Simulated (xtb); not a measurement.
C3H7SSi: energy and gradient calculation

- system: C3H7SSi, multiplicity 2
- method: GFN2-xTB (xtb 6.7.1 later snapshot)

The geometry was optimised with GFN2-xTB.

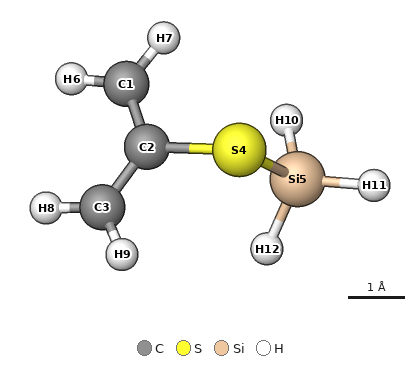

Figure 1. The input geometry (ball-and-stick view, seen at a tilt; atoms are numbered from 1 in the order of the input).

Summary:

- outcome: converged
- electrons treated: 29
- total energy: −14.898996 hartree
- dispersion energy: −0.009047 hartree
- basis functions: 39
- largest force: 0.001 eV/Å
- dipole moment: 2.72 D
- hardware: 1 thread of Arm Neoverse N1, 98 GiB of memory available, shared host
- peak memory: 0.072 GiB

Notes:

Settings chosen away from the usual ones: method = gfn2-xtb; task = gradient; x = {"accuracy": 3}; geo = {"prev": "A"}. The record of the run, not the program, notes: no spin polarisation: high-spin states lie too high.

Input file (geom.xyz):
```
12

C     -0.426760     1.665683    -0.241441
C     -0.630305     0.500180     0.452959
C     -1.827336    -0.161380     0.552753
S      0.777254    -0.205644     1.331423
Si     1.720877    -1.169924    -0.331195
H     -1.238238     2.138197    -0.766302
H      0.533682     2.145805    -0.258228
H     -2.709815     0.227434     0.075855
H     -1.916855    -1.064751     1.126174
H      2.084793    -0.151107    -1.309692
H      2.868766    -1.817491     0.275959
H      0.763936    -2.107022    -0.908265
```

File .CHRG:
```
0
```

File .UHF:
```
1
```

Launched with:
```bash
xtb geom.xyz --acc 3 --gfn 2 --grad -P 1 | tee geom.out
```

Output:
```
* xtb version 6.7.1
   ID    Z sym.   atoms
    1    6 C      1-3
    2   16 S      4
    3   14 Si     5
    4    1 H      6-12

           -------------------------------------------------
          |                Calculation Setup                |
           -------------------------------------------------

          program call               : xtb geom.xyz --acc 3 --gfn 2 --grad -P 1
          coordinate file            : geom.xyz
          omp threads                :                     1

           -------------------------------------------------
          |                 G F N 2 - x T B                 |
           -------------------------------------------------

      * Hamiltonian:
        H0-scaling (s, p, d)           1.850000    2.230000    2.230000
        zeta-weighting                 0.500000
      * Dispersion:
        s8                             2.700000
        a1                             0.520000
        a2                             5.000000
        s9                             5.000000
      * Repulsion:
        kExp                           1.500000    1.000000
        rExp                           1.000000
      * Coulomb:
        alpha                          2.000000
        third order                    shell-resolved
        anisotropic                    true
        a3                             3.000000
        a5                             4.000000
        cn-shift                       1.200000
        cn-exp                         4.000000
        max-rad                        5.000000

          ...................................................
          :                      SETUP                      :
          :.................................................:
          :  # basis functions                  39          :
          :  # atomic orbitals                  37          :
          :  # shells                           19          :
          :  # electrons                        29          :
          :  max. iterations                   250          :
          :  Hamiltonian                  GFN2-xTB          :
          :  restarted?                      false          :
          :  GBSA solvation                  false          :
          :  PC potential                    false          :
          :  electronic temp.          300.0000000     K    :
          :  accuracy                    3.0000000          :
          :  -> integral cutoff          0.2022879E+02      :
          :  -> integral neglect         0.3000000E-07      :
          :  -> SCF convergence          0.3000000E-05 Eh   :
          :  -> wf. convergence          0.3000000E-03 e    :
          :  Broyden damping             0.4000000          :
          :  net charge                          0          :
          :  unpaired electrons                  1          :
          ...................................................

 iter      E             dE          RMSdq      gap      omega  full diag
   1    -14.9769771 -0.149770E+02  0.705E+00    3.52       0.0  T
   2    -15.0887445 -0.111767E+00  0.284E+00    2.91       1.0  T
   3    -15.0927740 -0.402953E-02  0.203E+00    3.67       1.0  T
   4    -15.0955364 -0.276241E-02  0.728E-01    3.47       1.0  T
   5    -15.0953198  0.216642E-03  0.486E-01    3.54       1.0  T
   6    -15.0952998  0.199993E-04  0.314E-01    3.51       1.0  T
   7    -15.0961283 -0.828541E-03  0.913E-02    3.49       1.0  T
   8    -15.0961438 -0.154837E-04  0.354E-02    3.49       1.0  T
   9    -15.0961444 -0.573608E-06  0.171E-02    3.49       1.7  T
  10    -15.0961452 -0.768032E-06  0.525E-03    3.49       5.5  T
  11    -15.0961452 -0.260674E-08  0.181E-03    3.49      15.9  T
  12    -15.0961452 -0.316381E-08  0.129E-03    3.49      22.3  T

   *** convergence criteria satisfied after 12 iterations ***

         #    Occupation            Energy/Eh            Energy/eV
      -------------------------------------------------------------
         1        2.0000           -0.7450588             -20.2741
       ...           ...                  ...                  ...
         9        2.0000           -0.4629801             -12.5983
        10        2.0000           -0.4525189             -12.3137
        11        2.0000           -0.4492631             -12.2251
        12        2.0000           -0.4353094             -11.8454
        13        2.0000           -0.4040319             -10.9943
        14        2.0000           -0.3674597              -9.9991
        15        1.0000           -0.3396728              -9.2430 (HOMO)
        16                         -0.2115191              -5.7557 (LUMO)
        17                         -0.2034006              -5.5348
        18                         -0.1913850              -5.2079
        19                         -0.1816045              -4.9417
        20                         -0.1679409              -4.5699
       ...                                ...                  ...
        37                          0.6872664              18.7015
      -------------------------------------------------------------
                  HL-Gap            0.1281537 Eh            3.4872 eV
             Fermi-level           -0.3145811 Eh           -8.5602 eV

 SCC (total)                   0 d,  0 h,  0 min,  0.011 sec
 SCC setup                      ...        0 min,  0.000 sec (  0.959%)
 Dispersion                     ...        0 min,  0.000 sec (  0.702%)
 classical contributions        ...        0 min,  0.000 sec (  0.120%)
 integral evaluation            ...        0 min,  0.001 sec ( 12.616%)
 iterations                     ...        0 min,  0.006 sec ( 57.441%)
 molecular gradient             ...        0 min,  0.003 sec ( 26.575%)
 printout                       ...        0 min,  0.000 sec (  1.458%)

         :::::::::::::::::::::::::::::::::::::::::::::::::::::
         ::                     SUMMARY                     ::
         :::::::::::::::::::::::::::::::::::::::::::::::::::::
         :: total energy             -14.898995679148 Eh    ::
         :: gradient norm              0.000043379440 Eh/a0 ::
         :: HOMO-LUMO gap              3.487239968569 eV    ::
         ::.................................................::
         :: SCC energy               -15.096130145400 Eh    ::
         :: -> isotropic ES            0.019410312346 Eh    ::
         :: -> anisotropic ES          0.002509886887 Eh    ::
         :: -> anisotropic XC          0.010429745249 Eh    ::
         :: -> dispersion             -0.009047265503 Eh    ::
         :: repulsion energy           0.197134466252 Eh    ::
         :: add. restraining           0.000000000000 Eh    ::
         :: total charge               0.000000000000 e     ::
         :::::::::::::::::::::::::::::::::::::::::::::::::::::

           -------------------------------------------------
          |                Property Printout                |
           -------------------------------------------------

    * Orbital Energies and Occupations

         #    Occupation            Energy/Eh            Energy/eV
      -------------------------------------------------------------
         1        2.0000           -0.7450588             -20.2741
       ...           ...                  ...                  ...
         3        2.0000           -0.6324514             -17.2099
         4        2.0000           -0.5983069             -16.2808
         5        2.0000           -0.5446672             -14.8211
         6        2.0000           -0.5158644             -14.0374
         7        2.0000           -0.4978578             -13.5474
         8        2.0000           -0.4657000             -12.6723
         9        2.0000           -0.4629801             -12.5983
        10        2.0000           -0.4525189             -12.3137
        11        2.0000           -0.4492631             -12.2251
        12        2.0000           -0.4353094             -11.8454
        13        2.0000           -0.4040319             -10.9943
        14        2.0000           -0.3674597              -9.9991
        15        1.0000           -0.3396728              -9.2430 (HOMO)
        16                         -0.2115191              -5.7557 (LUMO)
        17                         -0.2034006              -5.5348
        18                         -0.1913850              -5.2079
        19                         -0.1816045              -4.9417
        20                         -0.1679409              -4.5699
        21                         -0.0818292              -2.2267
        22                         -0.0631675              -1.7189
        23                         -0.0417343              -1.1356
        24                          0.0109016               0.2966
        25                          0.0506206               1.3775
        26                          0.0705979               1.9211
       ...                                ...                  ...
        37                          0.6872664              18.7015
      -------------------------------------------------------------
                  HL-Gap            0.1281537 Eh            3.4872 eV
             Fermi-level           -0.3145811 Eh           -8.5602 eV

     #   Z          covCN         q      C6AA      α(0)
     1   6          2.892    -0.095    30.375     9.036
     2   6          2.935     0.069    26.458     8.436
     3   6          2.895    -0.093    30.326     9.029
     4  16          1.947    -0.335   155.654    20.998
     5  14          3.639     0.482    98.067    18.992
     6   1          0.926     0.050     2.320     2.382
     7   1          0.926     0.053     2.277     2.359
     8   1          0.926     0.050     2.316     2.380
     9   1          0.926     0.057     2.228     2.334
    10   1          0.920    -0.080     4.911     3.466
    11   1          0.921    -0.078     4.861     3.448
    12   1          0.920    -0.082     4.965     3.485

 Mol. C6AA /au·bohr⁶  :       2608.718902
 Mol. C8AA /au·bohr⁸  :      90616.043716
 Mol. α(0) /au        :         86.345411

Wiberg/Mayer (AO) data.
largest (>0.10) Wiberg bond orders for each atom

 ---------------------------------------------------------------------------
     #   Z sym  total        # sym  WBO       # sym  WBO       # sym  WBO
 ---------------------------------------------------------------------------
     1   6      3.739 --     2      1.488     7      0.980     6      0.971
                             3      0.251
     2   6      3.971 --     3      1.490     1      1.488     4      0.973
     3   6      3.742 --     2      1.490     9      0.980     8      0.971
                             1      0.251
     4  16      2.137 --     2      0.973     5      0.972
     5  14      3.695 --     4      0.972    11      0.896    12      0.893
                            10      0.892
     6   1      0.997 --     1      0.971
     7   1      0.997 --     1      0.980
     8   1      0.997 --     3      0.971
     9   1      0.997 --     3      0.980
    10   1      0.994 --     5      0.892
    11   1      0.994 --     5      0.896
    12   1      0.993 --     5      0.893
 ---------------------------------------------------------------------------

Topologies differ in total number of bonds
Writing topology from bond orders to xtbtopo.mol

molecular dipole:
                 x           y           z       tot (Debye)
 q only:        0.003      -0.197      -0.810
   full:       -0.144      -0.148      -1.048       2.715
molecular quadrupole (traceless):
                xx          xy          yy          xz          yz          zz
 q only:        2.612      -1.702       1.322      -2.347       0.148      -3.935
  q+dip:        3.804      -0.294       2.743      -1.881      -1.913      -6.548
   full:        3.574      -1.868       2.114      -2.681      -0.316      -5.687

           -------------------------------------------------
          | TOTAL ENERGY              -14.898995679148 Eh   |
          | GRADIENT NORM               0.000043379440 Eh/α |
          | HOMO-LUMO GAP               3.487239968569 eV   |
           -------------------------------------------------

------------------------------------------------------------------------
------------------------------------------------------------------------
 total:
 *  cpu-time:     0 d,  0 h,  0 min,  0.022 sec
 * ratio c/w:     0.999 speedup
 SCF:
 *  cpu-time:     0 d,  0 h,  0 min,  0.011 sec
 * ratio c/w:     0.998 speedup
```

Standard error:
```
normal termination of xtb
```

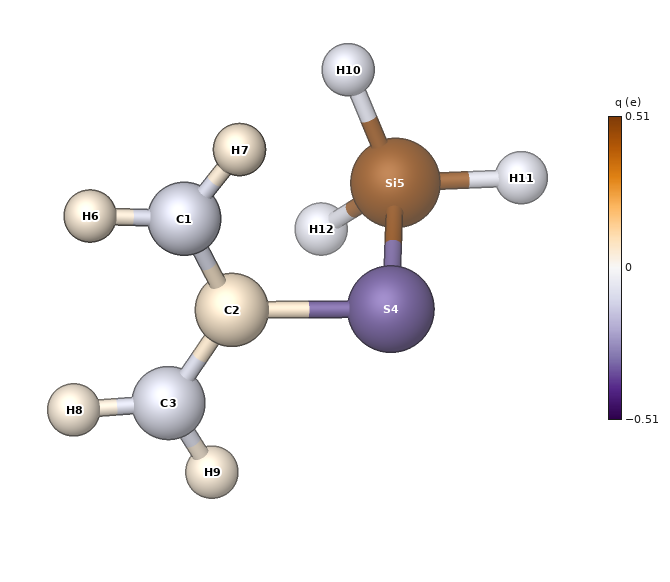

Figure 2. Mulliken charges, as the colour of each atom (ball-and-stick view, seen at a tilt; atoms are numbered from 1 in the order of the input). By element: C −0.09 to +0.07, S −0.33, Si +0.48 and H −0.08 to +0.06 e.
